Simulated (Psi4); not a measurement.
Single-point calculation of C$_{2}$F$_{2}$N (charge +1)

C$_{2}$F$_{2}$N, charge +1, computed with wB97M-V/aug-cc-pVDZ, RKS (Psi4 1.11).

The geometry is that of the parent species in another charge or spin state. The geometry comes from this level: GFN2-xTB.

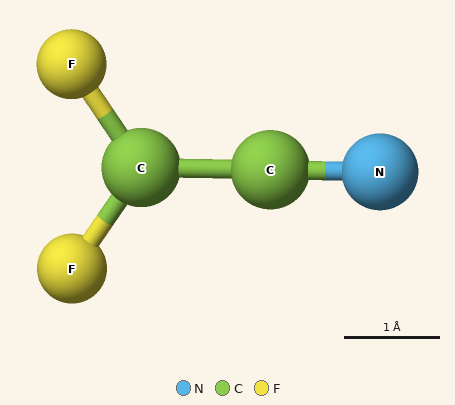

**Figure 1.** The input geometry (ball-and-stick view, seen at a tilt).

Input (run.py):
```python
import psi4

psi4.set_memory('1600 MB')
psi4.set_num_threads(1)
psi4.core.set_output_file('psi4.out', False)

molecule = psi4.geometry("""
1 1
N      0.896410    -0.882410     1.606550
C      0.387400    -0.383440     0.692790
C     -0.211830     0.208470    -0.382750
F     -1.108750    -0.386750    -1.144440
F      0.036780     1.444120    -0.772140
symmetry c1
no_reorient
no_com
""")

psi4.set_options({
    'basis': 'aug-cc-pVDZ',
    'puream': True,
    'e_convergence': 1e-09,
    'd_convergence': 1e-08,
    'scf_type': 'pk',
    'dft_radial_points': 99,
    'dft_spherical_points': 590,
})

result, w = psi4.energy('wb97m-v', molecule=molecule, return_wfn=True)
print('E =', round(result, 9))
```

Machine: 1 thread of Intel Xeon @ 2.50GHz (Skylake/Cascade Lake), 189 GiB of memory available, shared host.

Command:
```bash
python run.py
```

The program's output:
```
=> Loading Basis Set <=

    Name: AUG-CC-PVDZ
    Role: ORBITAL
    Keyword: BASIS

         ---------------------------------------------------------
                                   SCF
                              RKS Reference
                        1 Threads,   1525 MiB Core
         ---------------------------------------------------------

  ==> Geometry <==

    Molecular point group: c1
    Full point group: C1

    Geometry (in Angstrom), charge = 1, multiplicity = 1:

       Center              X                  Y                   Z               Mass
    ------------   -----------------  -----------------  -----------------  -----------------
         N            0.896410000000    -0.882410000000     1.606550000000    14.003074004430
         C            0.387400000000    -0.383440000000     0.692790000000    12.000000000000
         C           -0.211830000000     0.208470000000    -0.382750000000    12.000000000000
         F           -1.108750000000    -0.386750000000    -1.144440000000    18.998403162730
         F            0.036780000000     1.444120000000    -0.772140000000    18.998403162730

  Running in c1 symmetry.

  Rotational constants: A =      0.36949  B =      0.13287  C =      0.09773 [cm^-1]
  Rotational constants: A =  11077.03143  B =   3983.44754  C =   2929.84299 [MHz]
  Nuclear repulsion =  148.333520928264193

  Charge       = 1
  Multiplicity = 1
  Electrons    = 36
  Nalpha       = 18
  Nbeta        = 18

  ==> Algorithm <==

  SCF Algorithm Type is PK.
  DIIS enabled.
  MOM disabled.
  Fractional occupation disabled.
  Guess Type is SAD.
  Energy threshold   = 1.00e-09
  Density threshold  = 1.00e-08
  Integral threshold = 1.00e-12

  ==> Primary Basis <==

  Basis Set: AUG-CC-PVDZ
    Blend: AUG-CC-PVDZ
    Number of shells: 45
    Number of basis functions: 115
    Number of Cartesian functions: 125
    Spherical Harmonics?: true
    Max angular momentum: 2

  ==> DFT Potential <==

   => LibXC <=

    Version 7.1.2

   => Composite Functional: WB97M-V <=

    wB97M-V Hyb-GGA Exchange-Correlation Functional

    Deriv               =              1
    GGA                 =           TRUE
    Meta                =           TRUE

    Exchange Hybrid     =           TRUE
    MP2 Hybrid          =          FALSE

   => Exchange-Correlation Functionals <=

    1.0000   wB97M-V exchange-correlation functional

   => Exact (HF) Exchange <=

    0.8500            HF,LR [omega = 0.3000]
    0.1500               HF

   => LibXC Density Thresholds  <==

    XC_HYB_MGGA_XC_WB97M_V:  1.00E-13

   => VV10 Non-Local Parameters <=

    VV10 B              =     6.0000E+00
    VV10 C              =     1.0000E-02

   => Molecular Quadrature <=

    Radial Scheme          =       TREUTLER
    Pruning Scheme         =           NONE
    Nuclear Scheme         =       TREUTLER

    Blocking Scheme        =         OCTREE
    BS radius alpha        =              1
    Pruning alpha          =              1
    Radial Points          =             99
    Spherical Points       =            590
    Total Points           =         284035
    Total Blocks           =           2145
    Max Points             =            256
    Max Functions          =            115
    Weights Tolerance      =       1.00E-15

  ==> Integral Setup <==

  Using in-core PK algorithm.
   Calculation information:
      Number of atoms:                   5
      Number of AO shells:              45
      Number of primitives:            125
      Number of atomic orbitals:       125
      Number of basis functions:       115

      Integral cutoff                 1.00e-12
      Number of threads:                 1

  Performing in-core PK
  Using 66743355 doubles for integral storage.
  We computed 528220 shell quartets total.
  Whereas there are 536130 unique shell quartets.

  Computing range-separated integrals for PK
  We computed 528220 wK shell quartets total.
  Whereas there are 536130 wK unique shell quartets.

  ==> DiskJK: Disk-Based J/K Matrices <==

    J tasked:                  Yes
    K tasked:                  Yes
    wK tasked:                 Yes
    Omega:               3.000E-01
    Memory [MiB]:             1029
    Schwarz Cutoff:          1E-12

  Cached 5.3% of DFT collocation blocks in 0.099 [GiB].

  Minimum eigenvalue in the overlap matrix is 6.3270218831E-05.
  Reciprocal condition number of the overlap matrix is 8.7080248619E-06.
    Using symmetric orthogonalization.

  ==> Pre-Iterations <==

  SCF Guess: Superposition of Atomic Densities via on-the-fly atomic UHF (no occupation information).

   -------------------------
    Irrep   Nso     Nmo
   -------------------------
     A        115     115
   -------------------------
    Total     115     115
   -------------------------

  ==> Iterations <==

                        Total Energy        Delta E     RMS |[F,P]|

   @RKS iter SAD:  -329.74235317548363   -3.29742e+02   0.00000e+00
   @RKS iter   1:  -329.99964033922782   -2.57287e-01   4.88120e-03 ADIIS/DIIS
   @RKS iter   2:  -329.84132217216506    1.58318e-01   7.27221e-03 ADIIS/DIIS
   @RKS iter   3:  -330.15362311119344   -3.12301e-01   5.52539e-04 ADIIS/DIIS
   @RKS iter   4:  -330.15506987068358   -1.44676e-03   3.43447e-04 ADIIS/DIIS
   @RKS iter   5:  -330.15569017816773   -6.20307e-04   7.62401e-05 DIIS
   @RKS iter   6:  -330.15572721824208   -3.70401e-05   3.30864e-05 DIIS
   @RKS iter   7:  -330.15573797634937   -1.07581e-05   8.36901e-06 DIIS
   @RKS iter   8:  -330.15574082392391   -2.84757e-06   2.99038e-06 DIIS
   @RKS iter   9:  -330.15574116989768   -3.45974e-07   8.21679e-07 DIIS
   @RKS iter  10:  -330.15574119057220   -2.06745e-08   2.69632e-07 DIIS
   @RKS iter  11:  -330.15574119154263   -9.70431e-10   1.80225e-07 DIIS
   @RKS iter  12:  -330.15574119170367   -1.61037e-10   2.54558e-08 DIIS
   @RKS iter  13:  -330.15574119171004   -6.36646e-12   6.40989e-09 DIIS
  Energy and wave function converged.

  ==> Post-Iterations <==

   Electrons on quadrature grid:
      Ntotal   =   36.0000000172 ; deviation = 1.721e-08

    Orbital Energies [Eh]
    ---------------------

    Doubly Occupied:

       1A    -25.325837     2A    -25.325592     3A    -14.889906
       4A    -10.973225     5A    -10.723295     6A     -1.773105
       7A     -1.713619     8A     -1.369208     9A     -1.226295
      10A     -1.075820    11A     -1.032716    12A     -0.979223
      13A     -0.899682    14A     -0.885664    15A     -0.873583
      16A     -0.788488    17A     -0.771641    18A     -0.764405

    Virtual:

      19A     -0.373349    20A     -0.231925    21A     -0.156424
      22A     -0.119578    23A     -0.104620    24A     -0.093537
      25A     -0.086526    26A     -0.069062    27A     -0.043183
      28A     -0.040477    29A     -0.039731    30A      0.015730
      31A      0.028904    32A      0.034385    33A      0.035552
      34A      0.053270    35A      0.063709    36A      0.084353
      37A      0.095217    38A      0.118307    39A      0.120613
      40A      0.130496    41A      0.135193    42A      0.157763
      43A      0.159493    44A      0.174474    45A      0.206140
      46A      0.220645    47A      0.276035    48A      0.297185
      49A      0.336890    50A      0.339221    51A      0.353388
      52A      0.355127    53A      0.424857    54A      0.426459
      55A      0.507796    56A      0.535398    57A      0.579244
      58A      0.616516    59A      0.617383    60A      0.626406
      61A      0.649706    62A      0.669468    63A      0.687065
      64A      0.689021    65A      0.820407    66A      0.828349
      67A      0.934543    68A      0.973118    69A      1.021223
      70A      1.043385    71A      1.062547    72A      1.070928
      73A      1.094768    74A      1.165223    75A      1.176051
      76A      1.208447    77A      1.234967    78A      1.257269
      79A      1.266901    80A      1.279434    81A      1.298087
      82A      1.300764    83A      1.336677    84A      1.356088
      85A      1.395391    86A      1.460168    87A      1.475459
      88A      1.647488    89A      1.647657    90A      1.751854
      91A      1.768355    92A      1.802896    93A      1.943343
      94A      2.002448    95A      2.049075    96A      2.109599
      97A      2.111465    98A      2.143249    99A      2.338488
     100A      2.503441   101A      2.668331   102A      2.813535
     103A      2.842473   104A      2.937432   105A      3.350448
     106A      4.247366   107A      4.263137   108A      4.293970
     109A      4.303820   110A      4.335058   111A      4.338611
     112A      4.341819   113A      4.375952   114A      4.464194
     115A      4.554402

    Final Occupation by Irrep:
              A
    DOCC [    18 ]
    NA   [    18 ]
    NB   [    18 ]

  @RKS Final Energy:  -330.15574119171004

   => Energetics <=

    Nuclear Repulsion Energy =            148.3335209282641927
    One-Electron Energy =                -736.7316706888974522
    Two-Electron Energy =                 285.9106625798248729
    DFT Exchange-Correlation Energy =     -27.8175221010164506
    Empirical Dispersion Energy =           0.0000000000000000
    VV10 Nonlocal Energy =                  0.1492680901148036
    Total Energy =                       -330.1557411917100353

Computation Completed

Properties will be evaluated at   0.000000,   0.000000,   0.000000 [a0]

Properties computed using the SCF density matrix

 Multipole Moments:

 ------------------------------------------------------------------------------------
     Multipole            Electronic (a.u.)      Nuclear  (a.u.)        Total (a.u.)
 ------------------------------------------------------------------------------------

 L = 1.  Multiply by 2.5417464519 to convert [e a0] to [Debye]
 Dipole X            :          4.2220037           -4.3831064           -0.1611026
 Dipole Y            :         -4.1701150            4.3267925            0.1566775
 Dipole Z            :          7.5351778           -7.8293810           -0.2942032
 Magnitude           :                                                    0.3702126

 ------------------------------------------------------------------------------------

	total time  =        263 seconds =       4.38 minutes
```

Standard output:
```
E = -330.155741192
```

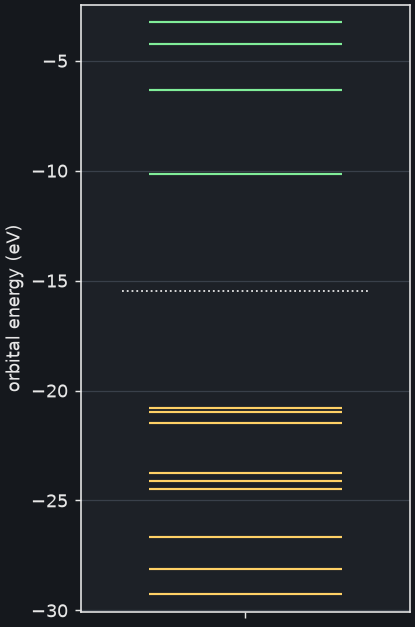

**Figure 2.** Orbital energies near the frontier; the dotted line parts filled from empty levels, and levels within 0.02 eV of each other stand side by side. Highest filled −20.80 eV, lowest empty −10.16 eV, 10.64 eV apart.

Results in brief:

| quantity | value |
| --- | --- |
| outcome | converged |
| total energy | −330.155741 hartree |
| basis functions | 115 |
| HOMO | −20.80 eV |
| LUMO | −10.16 eV |
| wall time | 4.4 min |
| peak memory | 0.84 GiB |
